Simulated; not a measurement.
Run report: ThSb, single-point calculation

- system: ThSb (Fm-3m, 2 atoms in the cell)
- method: DFT PBEsol, scalar-relativistic, plane waves, PAW, no spin polarisation

It belongs to a series of runs on one base structure; here: volume 32.820 Å³/atom. Figures and captions count atoms from 1; the log counts them from 0 in places.

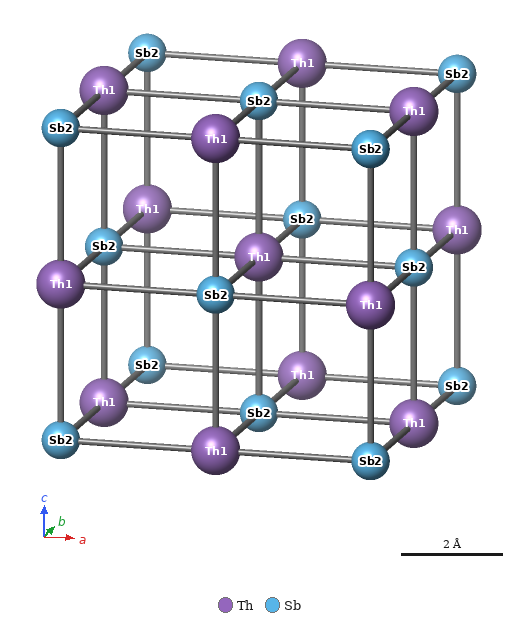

Figure 1. The structure (ball-and-stick view of the cell 4 times as large as that of the calculation, set on its symmetry axes, seen slightly off an axis; atoms are numbered from 1 in the order of the input). Near neighbours in the crystal (not all of them lie inside the picture): Th has 6 Sb at 3.20 Å; Sb has 6 Th at 3.20 Å.

Input
```yaml
crystal:
  lattice:
    - [0.0, 3.2016840698, 3.2016840698]
    - [3.2016840698, 0.0, 3.2016840698]
    - [3.2016840698, 3.2016840698, 0.0]
  atoms:
    - { symbol: Th, position: [0.5, 0.5, 0.5] }
    - { symbol: Sb, position: [0.0, 0.0, 0.0] }
basis:
  ecutwfc: 420
  ecutrho_ratio: 4
kpoints:
  mp_grid: { grid: [10, 10, 10] }
hamiltonian:
  xc: pbesol
scf:
  occupations: { method: gaussian, width: 0.05 }
output:
  forces: true
  stress: true
  eigenvalues: true
```

Run on 4 threads of Arm Neoverse V2, 24 GiB of memory available, shared host.

Launched with:
```bash
dft run input.yaml --threads 4 --pin off --max-ram 8192MiB --backend cpu --events-out ev --progress --plain --runs-dir out
```

Log
```
Engine: dft, aarch64-unknown-linux-gnu
Pseudopotentials: kind: paw
Pseudopotential: Th, paw, valence charge 12, recommended cutoff 420 eV (normal), Th.paw
Pseudopotential: Sb, paw, valence charge 15, recommended cutoff 420 eV (normal), Sb.paw
Functional definition: PBEsol
  exchange = pbesol_x
  correlation = pbesol_c
Crystal: 2 atoms, lattice volume = 65.640 Å³
Basis set: ecut = 420 eV, 1243 PW (Γ), exchange–correlation on 64×64×64 points (8 copies of the dense FFT grid, shifted against one another)
Bands: 18, of which v1, the nominal top of the filled ones, is band 14 counted from 1 (13 counted from 0)
Symmetry: 48 space group operations
Space group: Fm-3m (ITA 225), of the structure as read, at distance tolerance 4.0e-5 Å
k-points: 47 of 1000
Non-local potential: Th, projectors of the file, l = 0: 3, l = 1: 2, l = 2: 2, l = 3: 3
Non-local potential: Sb, projectors of the file, l = 0: 2, l = 1: 2, l = 2: 2, l = 3: 2
PAW form: soft (Blöchl's): semilocal exchange-correlation on the pseudo side does not see the compensation charge
PAW frozen core: Th, regenerated for the run's functional, and the local potential with it (the file was generated under x = pbe(κ = 0.804, μ = 0.2195149727645171), c = pbe(β = 0.06672455060314922))
PAW frozen core: Sb, regenerated for the run's functional, and the local potential with it (the file was generated under x = pbe(κ = 0.804, μ = 0.2195149727645171), c = pbe(β = 0.06672455060314922))
PAW one-centre angular grid: Th, 590 points (default); XC on 64 Gauss nodes
PAW one-centre angular grid: Sb, 590 points (default); XC on 64 Gauss nodes
Initial density: superposition of atomic densities (neutral atoms: chi_scale 0, normalization atom), corrected by the library's trained network
Initial wavefunctions: pseudopotential atomic-orbital guess
Functional: x = pbesol(κ = 0.804, μ = 0.12345679012345678), c = pbesol(β = 0.046)
SCF iter   1: F=—  HF=-19465.970042 eV  |F-HF|=—  |Δ(HF+E_count)|=         —  Δρ=1.80e-3  dr2=1.13e-3  ethr=1.77e-3  ⟨swp⟩=5.7  Hψ=3781  notcnv=0
preconditioner: auto → none  [insulator: Δε(μ)=0.062 eV  Ē_g=5.059 eV  σ=0.050 eV  W_gap=0.52  n_scr=14 (ndim 8)  ℏωp=13.7 eV  f_vac=0.000  D(μ)=1.41/eV (n_scr^D=14)  ε∞_Penn≈8.4]
SCF iter   2: F=—  HF=-19465.968146 eV  |F-HF|=—  |Δ(HF+E_count)|=   1.90e-3  Δρ=8.86e-4  dr2=1.96e-4  ethr=4.17e-6  ⟨swp⟩=2.0  Hψ=1964  notcnv=0  defer=7
SCF iter   3: F=—  HF=-19465.968186 eV  |F-HF|=—  |Δ(HF+E_count)|=   4.03e-5  Δρ=3.11e-4  dr2=1.42e-4  ethr=7.26e-7  ⟨swp⟩=2.0  Hψ=1482  notcnv=0  defer=7
SCF iter   4: F=—  HF=-19465.968143 eV  |F-HF|=—  |Δ(HF+E_count)|=   4.36e-5  Δρ=9.61e-5  dr2=2.92e-6  ethr=5.26e-7  ⟨swp⟩=2.3  Hψ=1230  notcnv=0  defer=7
SCF iter   5: F=—  HF=-19465.968146 eV  |F-HF|=—  |Δ(HF+E_count)|=   3.18e-6  Δρ=4.25e-5  dr2=6.11e-7  ethr=1.08e-8  ⟨swp⟩=2.0  Hψ=1427  notcnv=0  defer=7
SCF iter   6: F=-19465.968146 eV  HF=-19465.968146 eV  |F-HF|=1.44e-8  |Δ(HF+E_count)|=   2.57e-8  Δρ=6.16e-6  dr2=1.73e-8  ethr=3.70e-10  ⟨swp⟩=4.1  Hψ=3969  notcnv=0
SCF 1 converged in 6 iterations: F = -19465.968146 eV  dr2 = 1.73e-8
  greatest PAW one-centre occupation: 0.996 electrons in one spin orbital (limit 2), on the Sb atom at site 1 (counted from 0), in its partial waves of l = 2
```

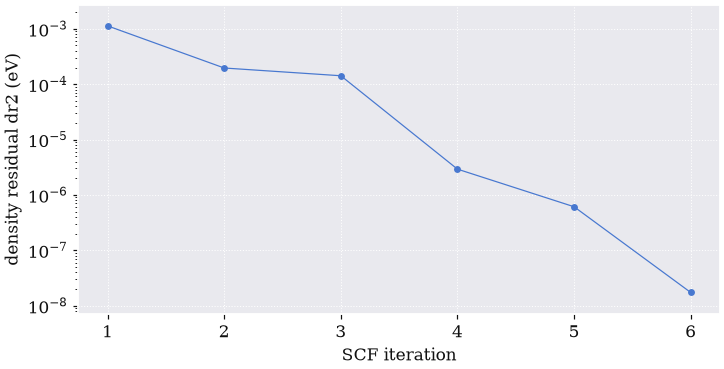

Figure 2. Convergence of the self-consistent field: density residual dr2 against the SCF iteration. The residual falls at every step.

```
SCF converged after 6 iterations
Free energy (F): -19465.968146 eV
Harris-Foulkes:  -19465.968146 eV  (|F-HF|=1.44e-8)
Internal energy: -19465.966364 eV  (E = F + TS)
E sigma→0 (E₀):  -19465.967255 eV
Entropy (-TS):   -0.001782 eV (-0.891 meV/atom)
Fermi energy:    12.297040 eV
--- Per-component energies (eV) ---
  E_band       = -179.573936
  E_kinetic    = 431.549251
  E_local      = -2046.013809  (includes V_loc(G=0)·N_el)
  E_nonlocal   = 525.628664
  E_hartree    = 864.176546
  E_xc         = -522.846880
  E_vxc        = -273.727980  (∫ρ·V_xc dr)
  E_paw        = -16375.587591  (= ΣΔE_a)
  E_vpaw       = -545.357408  (= ΣTr[D̂ρ^β])
  E_aug_tail   = -0.000002  (compensation charges beyond the density's cutoff)
  E_ewald      = -2343.341728
  E_core_change = 0.469186  (= ΣΔE_core)
  E_smearing   = -0.001782  (= −TS)
  E_closure    = 0.000000  (closes the sum)
  Σ components = -19465.968146   (vs F -19465.968146, Δ=0.00e0)
--- Forces (eV/Å), atoms counted from 1 ---
  atom   1  Th     0.00000000    -0.00000000     0.00000000
  atom   2  Sb    -0.00000000     0.00000000     0.00000000
  max |Σ_I F_I| component: 7.30e-30 eV/Å
--- Stress (GPa, compression-positive) ---
       -4.019002      -0.000000      -0.000000
       -0.000000      -4.019002      -0.000000
       -0.000000      -0.000000      -4.019002
  P = ⅓ Tr σ = -4.0190 GPa (-40.190 kbar)
--- Band table (eV; the first three rows and the last of 47) ---
  k-point 0: bands = ["-28.0662", "-16.2774", "-16.2774", "-16.2354", "-16.2354", "-16.2354", "-5.8180", "-5.8180", "-5.8180", "1.9293", "11.0985", "11.0985", "11.0985", "12.2683", "12.2683", "12.2683", "13.1330", "13.1330"]
  k-point 1: bands = ["-28.0652", "-16.2778", "-16.2778", "-16.2354", "-16.2353", "-16.2353", "-5.8610", "-5.8183", "-5.8183", "2.0668", "10.5457", "10.7935", "10.7935", "12.2563", "12.3885", "12.3885", "13.3294", "13.3294"]
  k-point 2: bands = ["-28.0625", "-16.2789", "-16.2789", "-16.2353", "-16.2348", "-16.2348", "-5.9697", "-5.8192", "-5.8192", "2.4440", "9.5142", "10.2382", "10.2382", "12.2572", "12.6695", "12.6695", "13.5990", "13.5990"]
  k-point 46: bands = ["-28.0528", "-16.2788", "-16.2732", "-16.2350", "-16.2334", "-16.2315", "-6.0621", "-6.0054", "-5.9502", "3.0218", "9.1782", "9.8114", "9.8854", "12.3527", "13.0667", "13.6078", "13.6536", "13.7453"]
```

Summary

```json
{"quantity": "outcome", "value": "converged"}
{"quantity": "space group (tolerance 0.01 Å)", "value": "Fm-3m (225)"}
{"quantity": "electrons treated", "value": "27"}
{"quantity": "free energy", "value": "−19465.9681 eV"}
{"quantity": "Fermi energy", "value": "12.297 eV"}
{"quantity": "gap on the k-point mesh", "value": "none (metallic)"}
{"quantity": "pressure", "value": "−4.02 GPa"}
{"quantity": "largest force (length of the vector)", "value": "under 0.001 eV/Å"}
{"quantity": "wall time", "value": "0.98 s (CPU time 3.1 s)"}
{"quantity": "peak memory", "value": "0.4 GiB"}
```

Remarks

Spin–orbit coupling is left out, which matters for Th.
